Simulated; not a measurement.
# C$_{2}$H$_{6}$OSi (SMILES COC=[SiH2]): what the fields show

Input file:

```
crystal:
  periodic: [false, false, false]
  atoms:
    - { symbol: C, position_ang: [-0.29294, 0.75758, -1.2578] }
    - { symbol: O, position_ang: [0.07473, -0.58435, -1.21135] }
    - { symbol: C, position_ang: [0.30181, -1.09673, 0.05489] }
    - { symbol: Si, position_ang: [0.19495, -0.29497, 1.6171] }
    - { symbol: H, position_ang: [-0.43658, 1.01374, -2.30657] }
    - { symbol: H, position_ang: [0.48803, 1.39823, -0.826] }
    - { symbol: H, position_ang: [-1.22575, 0.93283, -0.70487] }
    - { symbol: H, position_ang: [0.57588, -2.13869, -0.02897] }
    - { symbol: H, position_ang: [0.48461, -1.07894, 2.801] }
    - { symbol: H, position_ang: [-0.16474, 1.09132, 1.86259] }
basis:
  gaussian: { orbitals: def2-SVP }
hamiltonian:
  xc: cam_b3lyp
  dispersion: d4
relax:
  f_tol: 0.015
  max_steps: 40
output:
  orbitals: {}
```

Command:

```sh
dft run input.yaml --threads 2 --pin off --max-ram 3072MiB --backend cpu --events-out ev --progress --plain --runs-dir out
```

The fields are those of the run's last geometry, not of the input's.

Theory: RKS CAM-B3LYP-D4/def2-SVP.

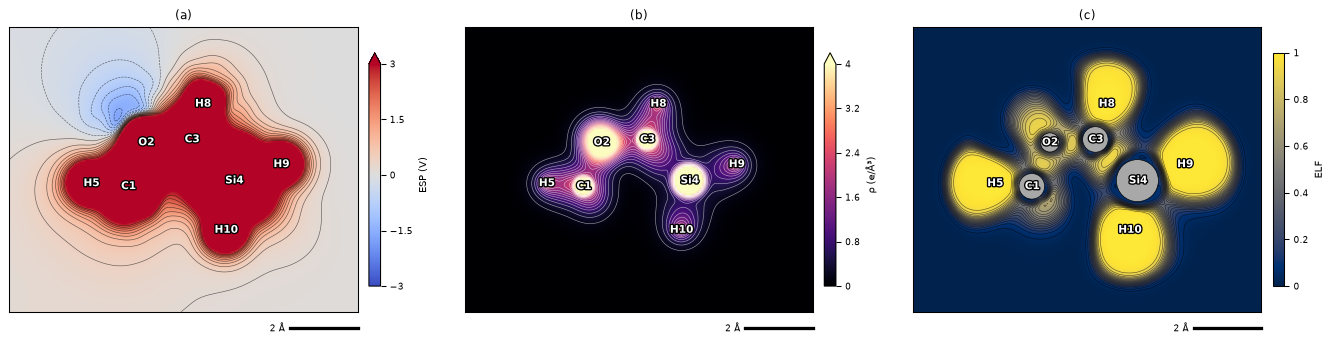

Figure 1. (a) electrostatic potential; (b) electron density; (c) electron localisation function on the plane of atoms O2, C1 and H5. Grey discs cover the atomic cores in the ELF map.

Describe what can be read from this map.

Answer. Atoms in the plane: C, O, Si and H.
C–O (1.34 Å): the density is about 2.4 e/Å³ at the midpoint; the ELF peaks at about 0.85 between the atoms (a shared but strongly polarised pair).
C–Si (1.73 Å): ρ is about 1.1 e/Å³ halfway; the ELF peaks at about 0.95 between the atoms; localised, covalent bonding.
C–H (1.10 Å): the density is about 2 e/Å³ at the midpoint; the ELF climbs to about 1 towards the hydrogen, as it does in any bond to H; a covalent bond by its length.
C–O (1.40 Å): ρ is about 2.1 e/Å³ halfway, with its minimum of 1.8 e/Å³ about 0.5 Å from C; the ELF peaks at about 0.90 between the atoms (a polar covalent bond).
Si–H (1.47 Å): ρ at the midpoint is about 0.77 e/Å³; the ELF climbs to about 1 towards the hydrogen.
The ELF also peaks beside O2, away from the bonds: lone-pair regions.
In this plane, outside the dense part of the molecule, the potential is most negative (−1.7 V) near O2.

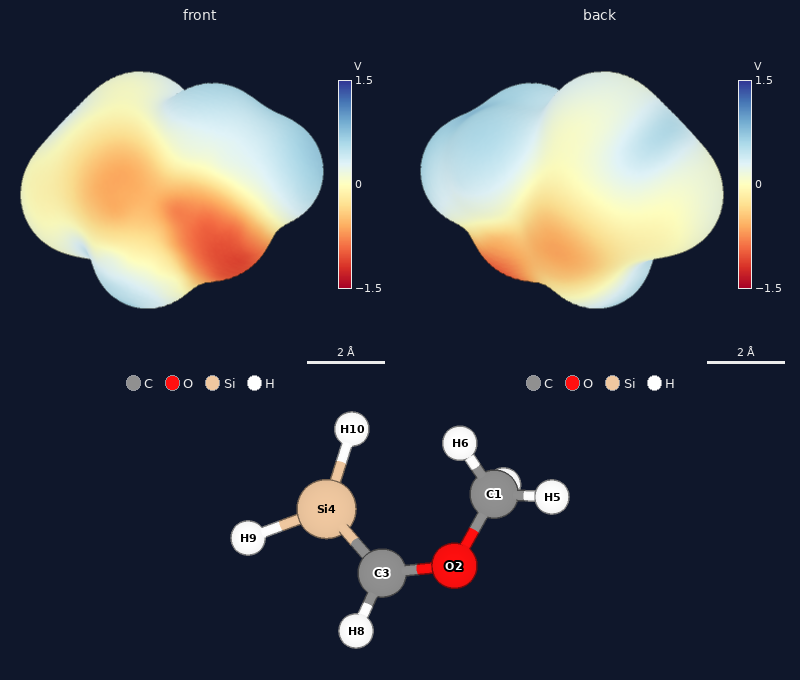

Figure 2. The electrostatic potential painted on the density surface at 0.001 e/bohr³, seen from the front and from behind; red is negative and blue positive. The bare structure is drawn below in the same view.

Which sites attract a positive test charge, and which a negative one?

Answer. A positive charge is drawn to the negative regions and a negative charge to the positive ones. The most negative region (about −1.1 V, or −25 kcal/mol for a unit charge) lies over O2, the most positive (about +0.7 V, or +16 kcal/mol for a unit charge) over C1 and H5. O2 is a likely acceptor of a hydrogen bond.

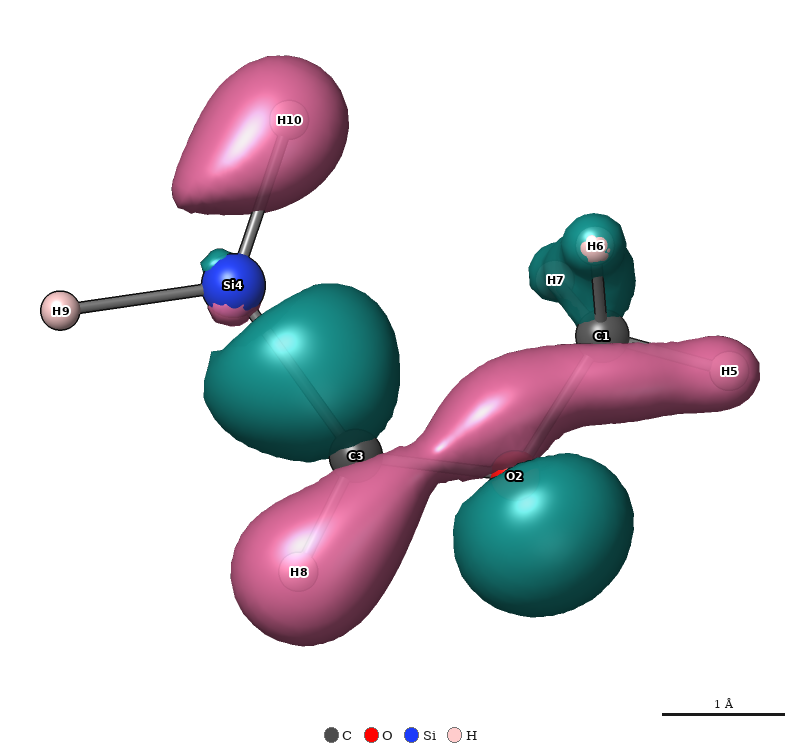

Figure 3. The HOMO−1 at ±0.15 Å⁻³ᐟ² (teal and pink are the two phases), seen at a tilt.

Where does this orbital lie, and at what energy?

Answer. It lies mainly on O2 (about 35 %), C3 (about 20 %), Si4 (about 15 %), C1 (about 10 %), H8 (about 5 %) and H10 (about 5 %). Its energy is −10.38 eV.

The CAM-B3LYP-D4/def2-SVP relaxation behind this (10 atoms in its input) needed 18 s (wall time) on 2 threads of Arm Neoverse V1, with a peak memory of 0.2 GiB. The host was shared with other jobs. The program was a development build.
